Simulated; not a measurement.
# Gate voltage at the highest density: 2H-WTe2 monolayer

A layer charged from two gates alike needs a voltage that grows with the carrier density; the slope is e over the total capacitance.

**Method.** Plane waves with PAW datasets (the program's set soft_2), PBE-D3(BJ); isolated slab, charged sheets 5 Å from the outer atoms behind model barriers, atoms held, Fermi-Dirac smearing of 0.02585 eV. The voltage is that of the gates (their mean) against the layer's Fermi level, from the uncharged case, which has a gap of 1.20 eV.

| run | added electrons (10¹³ per cm²) | gate voltage (V) |
| --- | --- | --- |
| run 1 | 1.00 | 0.94 |
| run 2 | 3.00 | 1.62 |
| run 3 | 6.00 | 2.61 |
| run 4 | 10.00 | ? |

Q: Estimate the withheld value from the rows shown.

A least-squares line through the 3 rows shown has slope 0.3337 and intercept 0.6110; no row lies more than 0.01 V off it. The capacitance is 1.602/0.3337 = 4.80 µF/cm², against 3.54 µF/cm² for plates 5 Å apart in vacuum on both sides; it is the larger, as where the added charge has its centre outside the outer atoms (not examined here). The intercept is mostly the shift of the Fermi level from inside the gap to the band edge. At 10.00 it gives 0.3337 × 10.00 + 0.6110 = 3.95 V, beyond the rows fitted. Rounding and scatter of the rows alone allow about ±0.021 V there.

The run itself gives 3.89 V: a miss of −0.06 V, or 1.5 % of the value. The capacitance rises a little towards the highest density.

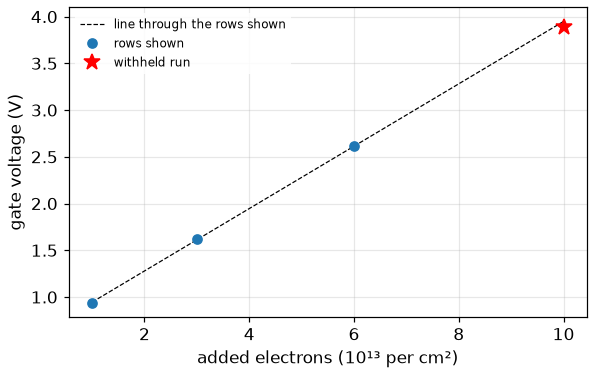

The fit and the withheld run.

Caveats: The gates are model sheets, not atoms, and low densities sample few k-points. Spin-orbit coupling is left out, which changes the bands of elements this heavy.

Measured cost of this study's runs, whether or not they are used above (PBE-D3(BJ), Te2W, 3 atoms, cutoff 420 eV), all on 8 threads of Arm Neoverse V2, shared host:

| run | charge | k-mesh | wall time |
| --- | --- | --- | --- |
| cell relaxation | 0 | 12×12×1 | 27 s |
| SCF, bands and DOS | 0 | 48×48×1 | 62 s |
| SCF | -0.010668 | 48×48×1 | 70 s |
| SCF | -0.032004 | 48×48×1 | 58 s |
| SCF | -0.064006 | 48×48×1 | 57 s |
| SCF | -0.106676 | 48×48×1 | 56 s |
| SCF | +0.010668 | 48×48×1 | 66 s |
| SCF | +0.032004 | 48×48×1 | 66 s |
| SCF, bands and DOS | +0.064006 | 48×48×1 | 66 s |
| SCF, bands and DOS | +0.106676 | 48×48×1 | 64 s |
